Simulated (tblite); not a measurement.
# Single-point calculation, with input and output: AlGa3Sb4

The run: single-point calculation of AlGa3Sb4 (P-4m2, 8 atoms in the cell). Method and program: GFN2-xTB tight binding on a periodic cluster of cells at the zone centre (tblite 0.8.0).

The structure was built on a prototype by a generator; it need not be a known phase. The run did not end well. The geometry comes from this level: r2SCAN.

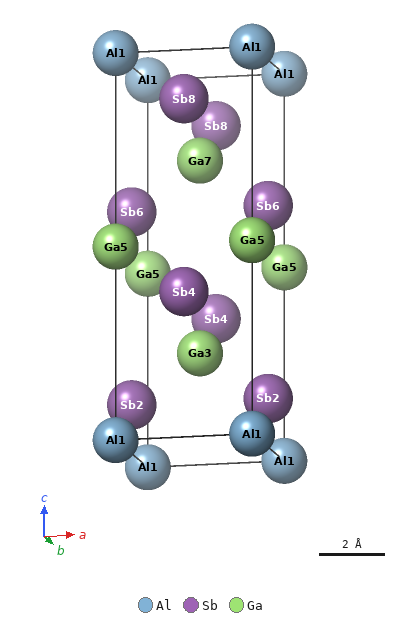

Fig. 1: The structure (spheres-only view of the cell of the calculation, seen at an oblique angle; atoms are numbered from 1 in the order of the input). An atom can appear more than once, as a periodic image.

## Input
```python
import json
from ase import Atoms
from ase.build import make_supercell
from ase.units import Bohr, GPa, Hartree
from tblite.interface import Calculator

atoms = Atoms(['Al', 'Sb', 'Ga', 'Sb', 'Ga', 'Sb', 'Ga', 'Sb'],
              cell=[[4.35065145, 0.0, 0.0], [0.0, 4.35065145, 0.0], [0.0, 0.0, 12.25498038]],
              scaled_positions=[[0.0, 0.0, 0.0], [0.0, 0.5, 0.126072099], [0.5, 0.5, 0.251078804], [0.5, 0.0, 0.375521286], [0.0, 0.0, 0.5], [0.0, 0.5, 0.624478714], [0.5, 0.5, 0.748921196], [0.5, 0.0, 0.873927901]],
              pbc=True)
cluster = make_supercell(atoms, [[2, 0, 0], [0, 2, 0], [0, 0, 1]])
calc = Calculator('GFN2-xTB', cluster.numbers, cluster.positions / Bohr, lattice=cluster.cell[:] / Bohr, periodic=cluster.pbc)
calc.set('temperature', 0.02 / Hartree)
calc.set('max-iter', 150)
res = calc.singlepoint()
levels = res.get('orbital-energies') * Hartree
nv = round(res.get('orbital-occupations').sum() / 2)
cells = len(cluster) // len(atoms)
out = {'energy_per_cell': res.get('energy') * Hartree / cells, 'homo': levels[nv - 1], 'lumo': levels[nv],
       'stress': (-res.get('virial') * Hartree / cluster.get_volume() / GPa).tolist(), 'charges': res.get('charges')[:len(atoms)].tolist(), 'electrons': 2 * nv / cells}
json.dump(out, open('results.json', 'w'))
for key, value in out.items():
    print(key, value)
```

Machine: 1 thread of Arm Neoverse V1, 24 GiB of memory available, shared host.

Run as:
```bash
python run.py
```

## Log
```
------------------------------------------------------------
  cycle        total energy    energy error   density error
------------------------------------------------------------
      1     -53.97752953260  -5.4173738E+01   6.8376155E-01
      2     -53.95212078903   2.5408744E-02   6.9128556E-01
      3     -54.26160271751  -3.0948193E-01   7.1340636E-01
      4     -52.06407183818   2.1975309E+00   8.6138607E-01
      5     -52.17366419550  -1.0959236E-01   7.7715077E-01
      6     -52.93846575412  -7.6480156E-01   8.0517731E-01
      7     -53.08831735185  -1.4985160E-01   9.3364768E-01
      8     -50.95894882403   2.1293685E+00   9.7814205E-01
      9     -49.17449535807   1.7844535E+00   8.9003117E-01
     10     -52.88310853072  -3.7086132E+00   9.4020086E-01
     11     -52.79155827277   9.1550258E-02   9.5999231E-01
     12     -52.36082024566   4.3073803E-01   1.0550162E+00
     13     -51.67573181582   6.8508843E-01   1.2905378E+00
     14     -53.63333464418  -1.9576028E+00   5.5165143E-01
     15     -54.18319640236  -5.4986176E-01   3.3802320E-01
     16     -54.23358472812  -5.0388326E-02   2.3953308E-01
     17     -54.20017988177   3.3404846E-02   2.2701239E-01
     18     -54.29094709622  -9.0767214E-02   1.4326703E-01
     19     -54.30925764089  -1.8310545E-02   1.3141876E-01
     20     -54.29841838960   1.0839251E-02   1.2454045E-01
     21     -54.25223084744   4.6187542E-02   1.6978334E-01
     22     -54.26447160105  -1.2240754E-02   1.9681007E-01
     23     -54.23904804304   2.5423558E-02   2.3366822E-01
     24     -54.26213667854  -2.3088636E-02   2.8230277E-01
     25     -54.26781514495  -5.6784664E-03   2.7201254E-01
     26     -54.25665477153   1.1160373E-02   3.0605638E-01
     27     -54.26018427535  -3.5295038E-03   2.6765602E-01
     28     -54.30288633045  -4.2702055E-02   1.7496343E-01
     29     -54.31142531726  -8.5389868E-03   1.8140490E-01
     30     -54.34375182136  -3.2326504E-02   8.7730891E-02
     31     -54.37217336104  -2.8421540E-02   8.4000822E-02
     32     -54.36530262972   6.8707313E-03   6.8273354E-02
     33     -54.36806128917  -2.7586594E-03   6.5455156E-02
     34     -54.36620305880   1.8582304E-03   6.5165569E-02
     35     -54.36870863310  -2.5055743E-03   4.2554072E-02
     36     -54.37027908838  -1.5704553E-03   5.0382141E-02
     37     -54.37013571092   1.4337746E-04   4.9411610E-02
     38     -54.37084632777  -7.1061685E-04   6.5201625E-02
     39     -54.37075741092   8.8916849E-05   5.1172508E-02
     40     -54.37075966949  -2.2585685E-06   5.1163920E-02
     41     -54.36980530776   9.5436172E-04   3.9774628E-02
     42     -54.37071742384  -9.1211608E-04   2.7355032E-02
     43     -54.37236519160  -1.6477678E-03   4.8946468E-02
     44     -54.37150725348   8.5793812E-04   6.0857433E-02
     45     -54.37278827882  -1.2810253E-03   6.3895089E-02
     46     -54.37250918130   2.7909753E-04   6.5434829E-02
     47     -54.37247130558   3.7875715E-05   6.2892253E-02
     48     -54.37286171731  -3.9041173E-04   5.9217777E-02
     49     -54.37301901893  -1.5730162E-04   5.8405446E-02
     50     -54.37260509801   4.1392092E-04   5.1818038E-02
     51     -54.37384183656  -1.2367385E-03   4.1442253E-02
     52     -54.37402324509  -1.8140853E-04   4.1006424E-02
     53     -54.37426618483  -2.4293974E-04   3.6358888E-02
     54     -54.37517445319  -9.0826836E-04   3.1242003E-02
     55     -54.37526353496  -8.9081772E-05   3.1233270E-02
     56     -54.37583763560  -5.7410064E-04   2.4949978E-02
     57     -54.37612274169  -2.8510610E-04   2.5671815E-02
     58     -54.37623357246  -1.1083076E-04   2.4400978E-02
     59     -54.37654868146  -3.1510900E-04   2.1507390E-02
     60     -54.37662048043  -7.1798976E-05   2.0715301E-02
     61     -54.37683348978  -2.1300935E-04   1.6476905E-02
     62     -54.37720231394  -3.6882416E-04   1.4284604E-02
     63     -54.37727197665  -6.9662708E-05   1.6595019E-02
     64     -54.37733574302  -6.3766369E-05   1.7207861E-02
     65     -54.37729572887   4.0014145E-05   2.1125518E-02
     66     -54.37733068640  -3.4957525E-05   2.2534094E-02
     67     -54.37738215123  -5.1464829E-05   2.1484306E-02
     68     -54.37756943993  -1.8728871E-04   2.1349434E-02
     69     -54.37760583469  -3.6394757E-05   2.0479189E-02
     70     -54.37762600200  -2.0167311E-05   2.2413358E-02
     71     -54.37773518007  -1.0917807E-04   2.0745563E-02
     72     -54.37773817979  -2.9997151E-06   2.1099040E-02
     73     -54.37775584083  -1.7661039E-05   1.6600430E-02
     74     -54.37774259275   1.3248078E-05   1.2957438E-02
     75     -54.37778254309  -3.9950342E-05   9.9741848E-03
     76     -54.37777382274   8.7203574E-06   7.8697381E-03
     77     -54.37779416496  -2.0342221E-05   8.0590826E-03
     78     -54.37779900362  -4.8386591E-06   4.8555933E-03
     79     -54.37779900357   4.5268678E-11   4.4329231E-03
     80     -54.37780473524  -5.7316684E-06   1.9328365E-03
     81     -54.37780453767   1.9757010E-07   1.7925442E-03
     82     -54.37780666138  -2.1237078E-06   2.1078942E-03
     83     -54.37780716622  -5.0484091E-07   1.8515621E-03
     84     -54.37780749961  -3.3339372E-07   1.9561656E-03
     85     -54.37780729687   2.0274477E-07   2.2765266E-03
     86     -54.37780719058   1.0628718E-07   2.4524309E-03
     87     -54.37780707332   1.1726011E-07   2.2938322E-03
     88     -54.37780723008  -1.5676194E-07   1.8703517E-03
     89     -54.37780744062  -2.1053822E-07   1.8165603E-03
     90     -54.37780696790   4.7271648E-07   1.4699962E-03
     91     -54.37780706599  -9.8089785E-08   1.3246760E-03
     92     -54.37780567346   1.3925318E-06   1.2879395E-03
     93     -54.37780568820  -1.4733601E-08   1.4410503E-03
     94     -54.37780467199   1.0162052E-06   1.4794613E-03
     95     -54.37780543890  -7.6691241E-07   1.8339109E-03
     96     -54.37780574816  -3.0925710E-07   1.8038388E-03
     97     -54.37780579357  -4.5407468E-08   1.7115340E-03
     98     -54.37780618367  -3.9009855E-07   1.7820450E-03
     99     -54.37780560338   5.8028441E-07   1.8144784E-03
    100     -54.37780674604  -1.1426549E-06   1.7592639E-03
    101     -54.37780736316  -6.1711992E-07   1.6804254E-03
    102     -54.37780792934  -5.6618136E-07   1.4580574E-03
    103     -54.37780952328  -1.5939404E-06   1.1428252E-03
    104     -54.37780970394  -1.8066458E-07   1.1289026E-03
    105     -54.37781068293  -9.7898366E-07   8.0450577E-04
    106     -54.37781084556  -1.6263613E-07   6.8777855E-04
    107     -54.37781088346  -3.7897948E-08   6.1631713E-04
    108     -54.37781098865  -1.0519279E-07   2.7694852E-04
    109     -54.37781098924  -5.8814464E-10   2.7657316E-04
    110     -54.37781087145   1.1779056E-07   1.6236680E-04
    111     -54.37781075847   1.1298252E-07   2.1385171E-04
    112     -54.37781077482  -1.6347485E-08   2.0460429E-04
    113     -54.37781068515   8.9668532E-08   2.5885479E-04
    114     -54.37781078819  -1.0303906E-07   1.7918709E-04
    115     -54.37781072478   6.3408692E-08   1.8887247E-04
    116     -54.37781073186  -7.0832940E-09   1.8483624E-04
    117     -54.37781076046  -2.8603402E-08   1.8106490E-04
    118     -54.37781083745  -7.6988229E-08   1.6924830E-04
    119     -54.37781090563  -6.8180903E-08   1.3698380E-04
    120     -54.37781087319   3.2444554E-08   1.5261133E-04
    121     -54.37781092503  -5.1842754E-08   1.2875083E-04
    122     -54.37781091965   5.3797109E-09   1.3148587E-04
    123     -54.37781094085  -2.1199142E-08   1.3663190E-04
    124     -54.37781098275  -4.1900911E-08   1.1990209E-04
    125     -54.37781100049  -1.7739900E-08   1.3010213E-04
    126     -54.37781103246  -3.1966074E-08   1.1917382E-04
    127     -54.37781103389  -1.4286456E-09   1.2336590E-04
    128     -54.37781104645  -1.2567313E-08   1.2461032E-04
    129     -54.37781104741  -9.5335650E-10   1.2266511E-04
    130     -54.37781104936  -1.9570905E-09   1.1353884E-04
    131     -54.37781104997  -6.0151706E-10   9.8440416E-05
    132     -54.37781104811   1.8540547E-09   1.0603098E-04
    133     -54.37781104939  -1.2834107E-09   8.6711284E-05
    134     -54.37781105088  -1.4827108E-09   7.7415516E-05
    135     -54.37781105048   3.9931791E-10   7.4861543E-05
    136     -54.37781105117  -6.9090333E-10   6.4240517E-05
    137     -54.37781105117  -4.5261572E-12   6.5637639E-05
    138     -54.37781105071   4.6048854E-10   6.3015407E-05
    139     -54.37781105140  -6.8825301E-10   6.0500587E-05
    140     -54.37781105195  -5.5103300E-10   6.0541177E-05
    141     -54.37781105516  -3.2055567E-09   4.4065407E-05
    142     -54.37781105517  -8.4625640E-12   4.4014232E-05
    143     -54.37781105627  -1.1010783E-09   4.4297049E-05
    144     -54.37781105627  -1.4708235E-12   4.4162473E-05
    145     -54.37781105637  -9.7060138E-11   4.3340930E-05
    146     -54.37781105549   8.7972296E-10   4.7093859E-05
    147     -54.37781105708  -1.5906849E-09   6.7978735E-05
    148     -54.37781105708  -3.0979663E-12   6.7900802E-05
    149     -54.37781105782  -7.4092554E-10   5.6611536E-05
    150     -54.37781105790  -7.9253937E-11   5.6239620E-05
------------------------------------------------------------

 total:                                   4.349 sec
tblite.exceptions.TBLiteRuntimeError: SCF not converged in 150 cycles
```

## Outcome

| quantity | value |
| --- | --- |
| outcome | not converged |
| space group (tolerance 0.01 Å) | P-4m2 (115) |
| wall time | 5.1 s |
| peak memory | 0.1 GiB |

The run did not converge. Its last values are not results.
